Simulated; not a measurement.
# (KF)2(AgCl)2 [001] superlattice, started as rocksalt type: phonon inputs changed

Aim: a phonon run on (KF)2(AgCl)2 [001] superlattice, started as rocksalt type at the usual settings, then tests of other inputs against it.

Calculated with an electronic-structure code; DFT PBE, scalar-relativistic, plane waves, PAW.

The structure was built from a prototype and need not be the compound's stable phase.

## 1. Set-up

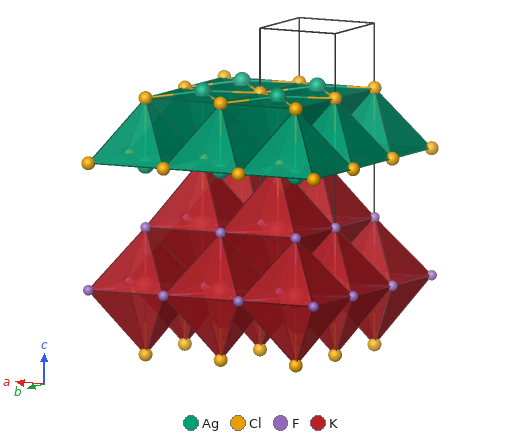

The starting structure, seen from a free direction (silver teal, chlorine orange, fluorine purple, potassium red). 2×2×1 cells are drawn. Some periodic images of atoms are drawn too.

## 2. Modes at Γ

The cell comes from relaxations at this level that are not shown. The zone centre is the only wavevector solved here; it holds the modes that light can see, as far as symmetry allows. The response to a homogeneous field gives the Born charges and the dielectric tensor, and its change with displacement the Raman tensors.

The input, input.yaml:

```yaml
crystal:
  lattice:
    - [2.7111177634, 2.7111177634, 0.0]
    - [-2.7111177634, 2.7111177634, 0.0]
    - [0.0, 0.0, 11.710229948]
  atoms:
    - { symbol: Ag, position: [0.0, 0.0, 0.4853653471] }
    - { symbol: Ag, position: [0.5, 0.5, 0.7646346529] }
    - { symbol: Cl, position: [0.5, 0.5, 0.502798966] }
    - { symbol: Cl, position: [0.0, 0.0, 0.747201034] }
    - { symbol: F, position: [0.5, 0.5, 0.0071526807] }
    - { symbol: F, position: [0.0, 0.0, 0.2428473193] }
    - { symbol: K, position: [0.0, 0.0, 0.0116078396] }
    - { symbol: K, position: [0.5, 0.5, 0.2383921604] }
kpoints:
  mp_grid: { grid: [8, 8, 2] }
hamiltonian:
  xc: pbe
scf:
  occupations: { method: fixed }
output:
  eigenvalues: true
phonons:
  method: dfpt
  dielectric: true
  rigid_motions: translations
  raman: true
```

Started as:

```
> dft run input.yaml --threads 8 --pin off --max-ram 14336MiB --backend cpu --events-out ev --progress --plain --runs-dir out
```

Numbers of over 12 decimals in the logs are rounded to 6 here.

Log:

```text
Engine: dft, x86_64-unknown-linux-gnu
Pseudopotentials: kind: paw
Pseudopotential: Ag, paw, valence charge 19, recommended cutoff 420 eV (normal), Ag.paw
Pseudopotential: Cl, paw, valence charge 7, recommended cutoff 420 eV (normal), Cl.paw
Pseudopotential: F, paw, valence charge 7, recommended cutoff 420 eV (normal), F.paw
Pseudopotential: K, paw, valence charge 9, recommended cutoff 420 eV (normal), K.paw
Functional definition: PBE
  parameter kappa = 0.804
  parameter beta = 0.066725
  exchange = pbe_x(kappa = kappa, mu = beta*pi^2/3)
  correlation = pbe_c(beta = beta)
Crystal: 8 atoms, lattice volume = 172.144 Å³
Basis set: ecut = 420 eV, 3407 PW (Γ), exchange–correlation on 60×60×160 points (8 copies of the dense FFT grid, shifted against one another)
Bands: 51, of which v1, the nominal top of the filled ones, is band 42 counted from 1 (41 counted from 0)
Symmetry: 16 space group operations
k-points: 42 of 128 (irreducible under 2 space group operations, time reversal used)
Non-local potential: Ag, projectors of the file, l = 0: 3, l = 1: 2, l = 2: 2, l = 3: 1
Non-local potential: Cl, projectors of the file, l = 0: 2, l = 1: 2, l = 2: 2
Non-local potential: F, projectors of the file, l = 0: 2, l = 1: 2, l = 2: 1
Non-local potential: K, projectors of the file, l = 0: 3, l = 1: 2, l = 2: 2
PAW form: soft (Blöchl's): semilocal exchange-correlation on the pseudo side does not see the compensation charge
PAW one-centre angular grid: Ag, 590 points (default); XC on 64 Gauss nodes
PAW one-centre angular grid: Cl, 110 points (default); XC on 64 Gauss nodes
PAW one-centre angular grid: F, 110 points (default); XC on 64 Gauss nodes
PAW one-centre angular grid: K, 110 points (default); XC on 64 Gauss nodes
Initial density: superposition of atomic densities (neutral atoms: chi_scale 0, normalization atom), corrected by the library's trained network
Initial wavefunctions: pseudopotential atomic-orbital guess
Functional: x = pbe(κ = 0.804, μ = 0.219515), c = pbe(β = 0.066725)
SCF iter   1: F=—  HF=-22039.162066 eV  |F-HF|=—  |Δ(HF+E_count)|=         —  Δρ=1.01e-3  dr2=4.32e-3  ethr=1.77e-3  ⟨swp⟩=5.0  Hψ=6772  notcnv=0  defer=286
preconditioner: auto → Resta (q_TF=auto, 2.421 Å⁻¹)  ε∞=4.3  [insulator: Δε(μ)=1.238 eV  Ē_g=12.376 eV  n_scr=48 (ndim 8)  ℏωp=22.6 eV  f_vac=0.106  ε∞_Penn≈4.3]
SCF iter   2: F=—  HF=-22039.162778 eV  |F-HF|=—  |Δ(HF+E_count)|=   7.13e-4  Δρ=5.68e-4  dr2=1.61e-3  ethr=5.14e-6  ⟨swp⟩=3.0  Hψ=3921  notcnv=0  defer=294
SCF iter   3: F=—  HF=-22039.162383 eV  |F-HF|=—  |Δ(HF+E_count)|=   3.96e-4  Δρ=3.96e-4  dr2=5.43e-4  ethr=1.91e-6  ⟨swp⟩=2.0  Hψ=3178  notcnv=0  defer=294
SCF iter   4: F=—  HF=-22039.162201 eV  |F-HF|=—  |Δ(HF+E_count)|=   1.81e-4  Δρ=1.45e-4  dr2=5.73e-5  ethr=6.47e-7  ⟨swp⟩=2.0  Hψ=3346  notcnv=0  defer=293
SCF iter   5: F=—  HF=-22039.162183 eV  |F-HF|=—  |Δ(HF+E_count)|=   1.89e-5  Δρ=8.46e-5  dr2=9.55e-6  ethr=6.83e-8  ⟨swp⟩=2.0  Hψ=3329  notcnv=0  defer=225
SCF iter   6: F=—  HF=-22039.162189 eV  |F-HF|=—  |Δ(HF+E_count)|=   5.90e-6  Δρ=2.42e-5  dr2=1.01e-6  ethr=1.14e-8  ⟨swp⟩=2.0  Hψ=3357  notcnv=0  defer=177
SCF iter   7: F=—  HF=-22039.162193 eV  |F-HF|=—  |Δ(HF+E_count)|=   4.74e-6  Δρ=9.23e-6  dr2=1.62e-7  ethr=1.20e-9  ⟨swp⟩=2.0  Hψ=3753  notcnv=0  defer=158
SCF iter   8: F=—  HF=-22039.162193 eV  |F-HF|=—  |Δ(HF+E_count)|=   1.19e-7  Δρ=2.57e-6  dr2=1.22e-8  ethr=1.93e-10  ⟨swp⟩=2.1  Hψ=3049  notcnv=0  defer=158
SCF iter   9: F=—  HF=-22039.162193 eV  |F-HF|=—  |Δ(HF+E_count)|=   2.31e-8  Δρ=4.48e-7  dr2=4.95e-10  ethr=1.45e-11  ⟨swp⟩=2.0  Hψ=3201  notcnv=0  defer=158
SCF iter  10: F=-22039.162193 eV  HF=-22039.162193 eV  |F-HF|=5.09e-11  |Δ(HF+E_count)|=  7.89e-10  Δρ=1.18e-7  dr2=3.14e-11  ethr=1.00e-12  ⟨swp⟩=15.2  Hψ=13766  notcnv=0
SCF 1 converged in 10 iterations: F = -22039.162193 eV  dr2 = 3.14e-11
  greatest PAW one-centre occupation: 1.000 electrons in one spin orbital (limit 2), on the Ag atom at site 1 (counted from 0), in its partial waves of l = 0
DFPT response loops at Γ: preconditioner auto → Resta (q_TF=auto, 2.421 Å⁻¹)  ε∞=7.0 (no band partly filled); β = 1.00, the filter's whole step (`scf.mixing.beta` (0.50) is not read by the response loops at its default; to damp them type it under 1.00, their step now; it binds the ground state too); Broyden in place of MSR1
── the response to a field inside a basis, on 10×10×4 k-points: an SCF that follows is theirs, and a resumed run solves both again ──
Bands: 43, of which v1, the nominal top of the filled ones, is band 42 counted from 1 (41 counted from 0)
k-points: 30 of 400
Initial density: handed on by an earlier stage of this run
Initial wavefunctions: pseudopotential atomic-orbital guess (no wavefunctions were taken with the density)
Eigensolver: Dense (30 Hₖ)
SCF iter   1: F=—  HF=-22038.794706 eV  |F-HF|=—  |Δ(HF+E_count)|=         —  Δρ=8.01e-4  dr2=3.30e-4  ethr=1.00e-1
preconditioner: auto → Resta (q_TF=auto, 2.421 Å⁻¹)  ε∞=6.5  [insulator: Δε(μ)=1.481 eV  Ē_g=9.633 eV  n_scr=48 (ndim 8)  ℏωp=22.6 eV  f_vac=0.108  ε∞_Penn≈6.5]
SCF iter   2: F=—  HF=-22038.794830 eV  |F-HF|=—  |Δ(HF+E_count)|=   1.24e-4  Δρ=3.69e-4  dr2=8.20e-5  ethr=3.93e-7
SCF iter   3: F=—  HF=-22038.794898 eV  |F-HF|=—  |Δ(HF+E_count)|=   6.87e-5  Δρ=1.55e-4  dr2=1.76e-5  ethr=9.76e-8
SCF iter   4: F=—  HF=-22038.794910 eV  |F-HF|=—  |Δ(HF+E_count)|=   1.19e-5  Δρ=4.74e-5  dr2=3.01e-6  ethr=2.10e-8
SCF iter   5: F=—  HF=-22038.794910 eV  |F-HF|=—  |Δ(HF+E_count)|=   2.38e-7  Δρ=1.46e-5  dr2=3.04e-7  ethr=3.58e-9
SCF iter   6: F=—  HF=-22038.794910 eV  |F-HF|=—  |Δ(HF+E_count)|=   3.21e-7  Δρ=4.25e-6  dr2=4.24e-8  ethr=3.61e-10
SCF iter   7: F=—  HF=-22038.794911 eV  |F-HF|=—  |Δ(HF+E_count)|=   8.41e-8  Δρ=9.44e-7  dr2=3.22e-9  ethr=5.05e-11
SCF iter   8: F=—  HF=-22038.794911 eV  |F-HF|=—  |Δ(HF+E_count)|=   3.20e-9  Δρ=2.08e-7  dr2=3.96e-10  ethr=3.83e-12
SCF iter   9: F=-22038.794911 eV  HF=-22038.794911 eV  |F-HF|=3.64e-12  |Δ(HF+E_count)|=  8.00e-11  Δρ=9.81e-8  dr2=5.00e-11  ethr=1.00e-12
SCF 1 converged in 9 iterations: F = -22038.794911 eV  dr2 = 5.00e-11
DFPT response loops at Γ: preconditioner auto → Resta (q_TF=auto, 2.421 Å⁻¹)  ε∞=6.4 (no band partly filled); β = 1.00, the filter's whole step (`scf.mixing.beta` (0.50) is not read by the response loops at its default; to damp them type it under 1.00, their step now; it binds the ground state too); Broyden in place of MSR1
DFPT response loops at Γ: mixed as the last ones told, above
SCF converged after 10 iterations
Free energy (F): -22039.162193 eV
Harris-Foulkes:  -22039.162193 eV  (|F-HF|=5.09e-11)
[...]
k mesh reduced under 2 symmetry operations, with k and −k counted as one. Each operation leaves every solved perturbation unchanged. A smaller set is not considered because the run solves the response to a homogeneous field
  ASR residual: 5.185e-4 → 0.000e0 eV/Å²; symmetrization residual: 5.337e-6 eV/Å²
  ASR residual per site (eV/Å²): 5.42e-5 5.42e-5 1.41e-4 1.41e-4 4.76e-4 4.76e-4 5.18e-4 5.18e-4
  Γ frequencies (cm⁻¹): -40.68 0.00 0.00 0.00 32.10 32.10 39.19 39.19 40.12 73.43 73.43 115.12 131.76 131.83 131.83 142.70 142.70 160.91 165.34 165.34 168.88 168.88 188.01 207.85
  ε∞ (high-frequency dielectric tensor):
        3.620427     0.000000     0.000000
        0.000000     3.620427     0.000000
        0.000000     0.000000     2.713596
  softest optical mode at Γ: -40.68 cm⁻¹; the repairs (sum rule, projections) moved no ω² at Γ by more than (2.94 cm⁻¹)²
  Born effective charges Z* (e; rows j = field, columns β = displacement):
    site 0:
         1.45904   -0.00000    0.00000
         0.00000    1.45904   -0.00000
         0.00000   -0.00000    0.98354
    site 1:
         1.45904   -0.00000   -0.00000
         0.00000    1.45904    0.00000
        -0.00000   -0.00000    0.98354
    site 2:
        -1.47035    0.00000   -0.00000
        -0.00000   -1.47035   -0.00000
        -0.00000   -0.00000   -0.77336
    site 3:
        -1.47035    0.00000    0.00000
        -0.00000   -1.47035   -0.00000
         0.00000    0.00000   -0.77336
    site 4:
        -1.13167   -0.00000   -0.00000
         0.00000   -1.13167   -0.00000
         0.00000   -0.00000   -1.58551
    site 5:
        -1.13167   -0.00000   -0.00000
         0.00000   -1.13167   -0.00000
         0.00000   -0.00000   -1.58551
    site 6:
         1.14297   -0.00000   -0.00000
         0.00000    1.14297    0.00000
         0.00000   -0.00000    1.37532
    site 7:
         1.14297   -0.00000    0.00000
         0.00000    1.14297   -0.00000
         0.00000   -0.00000    1.37532
  Z* charge neutrality: 2.190e-2 e pre-enforcement
  solved inside a basis spanned on kpoints, on 10×10×4 k-points: ε∞ is read to err by 1.8e-2, Z* by 2.4e-2 e (field_mesh: kpoints solves on kpoints); Z* is corrected for what the basis lacks
  Raman tensors (in the event stream and the table raman_tensors.tsv): an entry may err by 3.6e-1 Å², one of the second-order susceptibility by 3.2e-18 pm/V (basis, points and sum rule); their sum over the sites missed zero by 1.110e-16 Å² ahead of its enforcement
  optical modes at Γ without the LO–TO term, one row a degenerate level:
      ω (cm⁻¹)  modes    IR ((D/Å)²/amu)  static Raman (Å⁴/amu)  depolarisation
        -40.68      1             2.7170                 0.0000               —
         32.10      2             0.0000                 0.0363           0.750
         39.19      2             0.0127                 0.0000               —
         40.12      1             0.0000                 0.0831           0.002
         73.43      2             0.0000                 0.0375           0.750
        115.12      1             0.0000                 2.9498           0.483
        131.76      1             1.3185                 0.0000               —
        131.83      2             9.1277                 0.0000               —
        142.70      2             0.0000                 0.4722           0.750
        160.91      1             0.0000                 1.1904           0.533
        165.34      2             7.6129                 0.0000               —
        168.88      2             0.0000                 0.1296           0.750
        188.01      1             5.4943                 0.0000               —
        207.85      1             0.0000                 2.6768           0.000
  optical modes at Γ + LO–TO along q̂ = [1.0000, 0.0000, 0.0000]:
      ω (cm⁻¹)  modes    IR ((D/Å)²/amu)  static Raman (Å⁴/amu)  depolarisation
        -40.68      1             2.7170                 0.0000               —
         32.10      2             0.0000                 0.0363           0.750
         39.19      1             0.0064                 0.0000               —
         39.31      1             0.0010                 0.0000               —
         40.12      1             0.0000                 0.0831           0.002
         73.43      2             0.0000                 0.0375           0.750
        115.12      1             0.0000                 2.9498           0.483
        131.76      1             1.3185                 0.0000               —
        131.83      1             4.5638                 0.0000               —
        142.70      2             0.0000                 0.4722           0.750
        148.15      1             0.2442                 0.0000               —
        160.91      1             0.0000                 1.1904           0.533
        165.34      1             3.8065                 0.0000               —
        168.88      2             0.0000                 0.1296           0.750
        188.01      1             5.4943                 0.0000               —
        207.85      1             0.0000                 2.6768           0.000
        226.77      1             8.1314                 0.0000               —
  optical modes at Γ + LO–TO along q̂ = [0.0000, 1.0000, 0.0000]:
      ω (cm⁻¹)  modes    IR ((D/Å)²/amu)  static Raman (Å⁴/amu)  depolarisation
        -40.68      1             2.7170                 0.0000               —
         32.10      2             0.0000                 0.0363           0.750
         39.19      1             0.0064                 0.0000               —
         39.31      1             0.0010                 0.0000               —
         40.12      1             0.0000                 0.0831           0.002
         73.43      2             0.0000                 0.0375           0.750
        115.12      1             0.0000                 2.9498           0.483
        131.76      1             1.3185                 0.0000               —
        131.83      1             4.5638                 0.0000               —
        142.70      2             0.0000                 0.4722           0.750
        148.15      1             0.2442                 0.0000               —
        160.91      1             0.0000                 1.1904           0.533
        165.34      1             3.8065                 0.0000               —
        168.88      2             0.0000                 0.1296           0.750
        188.01      1             5.4943                 0.0000               —
        207.85      1             0.0000                 2.6768           0.000
        226.77      1             8.1314                 0.0000               —
  optical modes at Γ + LO–TO along q̂ = [0.0000, 0.0000, 1.0000]:
      ω (cm⁻¹)  modes    IR ((D/Å)²/amu)  static Raman (Å⁴/amu)  depolarisation
         32.10      2             0.0000                 0.0363           0.750
         39.19      2             0.0127                 0.0000               —
         40.12      1             0.0000                 0.0831           0.002
         62.25      1             0.4719                 0.0000               —
         73.43      2             0.0000                 0.0375           0.750
        115.12      1             0.0000                 2.9498           0.483
        131.83      2             9.1277                 0.0000               —
        142.25      1             0.2536                 0.0000               —
        142.70      2             0.0000                 0.4722           0.750
        160.91      1             0.0000                 1.1904           0.533
        165.34      2             7.6129                 0.0000               —
        168.88      2             0.0000                 0.1296           0.750
        207.85      1             0.0000                 2.6768           0.000
        265.43      1             8.8045                 0.0000               —
[key lines of the parts left out:]
Fermi energy:    5.441502 eV
```

Run time: 3.7 min. Hardware: 8 threads of Intel Xeon Platinum 8275CL at 3.00GHz (Skylake/Cascade Lake), shared host; peak memory 2.8 GiB; 26 min of CPU time.

This step gave:

| Quantity | Value |
| --- | --- |
| gap on the k-mesh | 1.212 eV |
| volume per atom | 21.52 Å³ |
| sum-rule residual before enforcement | 5.18e-4 eV/Å² |
| miss of the charge sum rule | 0.02190 e |
| estimated error of the dielectric tensor | 0.01803 |
| estimated error of the Born charges | 0.02429 e |
| point group | 4/mmm |
| highest optical mode at the zone centre (no LO-TO term) | 207.8 cm⁻¹ |
| lowest optical zone-centre mode | -40.68 cm⁻¹ |
| mean high-frequency dielectric constant | 3.318 |
| largest Born charge (third of the trace) | 1.301 e |
| top of the zone-centre spectrum with the field | 265.4 cm⁻¹ |

Without the LO-TO term. Patterns of degenerate modes are one choice out of their space. The modes at Γ (shares of kinetic energy by element, %) (negative means imaginary):

| mode | frequency (cm⁻¹) | symmetry | Ag % | Cl % | F % | K % |
| --- | --- | --- | --- | --- | --- | --- |
| 1 | -40.7 | A2u | 42 | 11 | 35 | 12 |
| 2 | 0.0 | acoustic | 54 | 18 | 9 | 19 |
| 3 | 0.0 | acoustic | 54 | 18 | 9 | 19 |
| 4 | 0.0 | acoustic | 54 | 18 | 9 | 19 |
| 5 | 32.1 | Eg | 80 | 18 | 1 | 1 |
| 6 | 32.1 | Eg | 80 | 18 | 1 | 1 |
| 7 | 39.2 | Eu | 23 | 6 | 20 | 52 |
| 8 | 39.2 | Eu | 23 | 6 | 20 | 52 |
| 9 | 40.1 | A1g | 99 | 1 | 0 | 0 |
| 10 | 73.4 | Eg | 2 | 0 | 27 | 71 |
| 11 | 73.4 | Eg | 2 | 0 | 27 | 71 |
| 12 | 115.1 | A1g | 1 | 54 | 6 | 40 |
| 13 | 131.8 | not assigned | 0 | 65 | 3 | 32 |
| 14 | 131.8 | not assigned | 24 | 75 | 1 | 0 |
| 15 | 131.8 | not assigned | 24 | 75 | 1 | 0 |
| 16 | 142.7 | Eg | 18 | 80 | 1 | 1 |
| 17 | 142.7 | Eg | 18 | 80 | 1 | 1 |
| 18 | 160.9 | A1g | 0 | 38 | 38 | 24 |
| 19 | 165.3 | Eu | 0 | 1 | 70 | 28 |
| 20 | 165.3 | Eu | 0 | 1 | 70 | 28 |
| 21 | 168.9 | Eg | 0 | 1 | 72 | 27 |
| 22 | 168.9 | Eg | 0 | 1 | 72 | 27 |
| 23 | 188.0 | A2u | 4 | 6 | 53 | 37 |
| 24 | 207.8 | A1g | 0 | 7 | 57 | 36 |

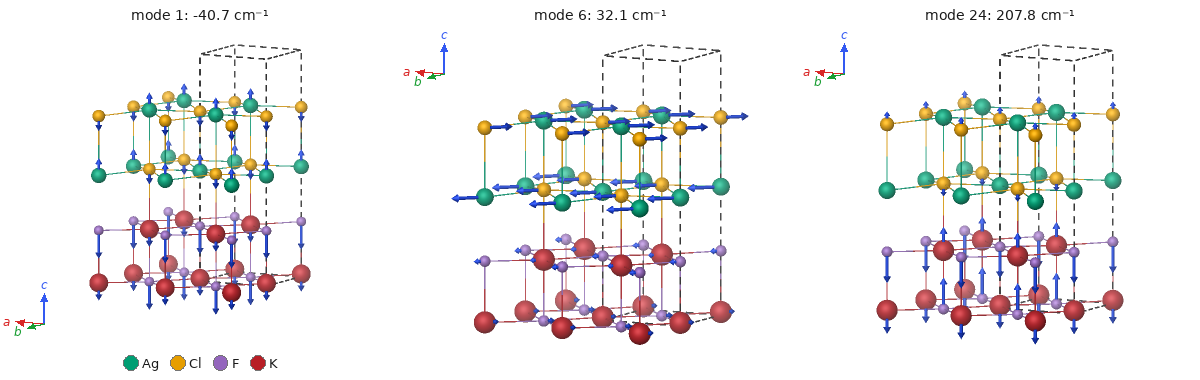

Displacement patterns of modes 1, 6 and 24 at Γ; arrows are exaggerated. 2×2×1 cells are drawn. Some periodic images of atoms are drawn too.

Before it was imposed, the acoustic sum rule was missed by 5.2e-4 eV/Å² and the charge sum rule by 0.022 e. Small misses are needed for a sound result but don't prove that mesh and cutoff are converged. The lowest optical mode is imaginary, 40.7i cm⁻¹, so the energy falls along it.

## 3. Test: Raman on, field off

The change under test: Raman on, field off. Against the base run the input also has a cap on SCF iterations.

Changes to input.yaml since step 2:

```diff
@@ -20,2 +20,3 @@
   occupations: { method: fixed }
+  max_iter: 90
 output:
@@ -24,4 +25,3 @@
   method: dfpt
-  dielectric: true
-  rigid_motions: translations
+  dielectric: false
   raman: true
```

Log:

```text
Error: invalid value for `phonons.raman`: set without dielectric: true under method: dfpt — Raman tensors are formed of the response to a field; remove raman, or set dielectric: true
```

Wall time 0.03 s (8 threads); peak memory 0.039 GiB.

The input was rejected at the start.

The program's message: “Error: invalid value for `phonons.raman`: set without dielectric: true under method: dfpt — Raman tensors are formed of the response to a field; remove raman, or set dielectric: true”

The fault put into the input: Raman tensors without the field response.

(Continued in part 2 of 2.)

[Logs are printed without paths, hosts, clocks, repeated set-up lines and the standing remarks that a program may print on its own settings, such as how far it seeks lower states.]

[Hosts, paths, dates, database ids (printed as entryN), source tags and the programs' standing remarks are cut or masked in the printed files.]
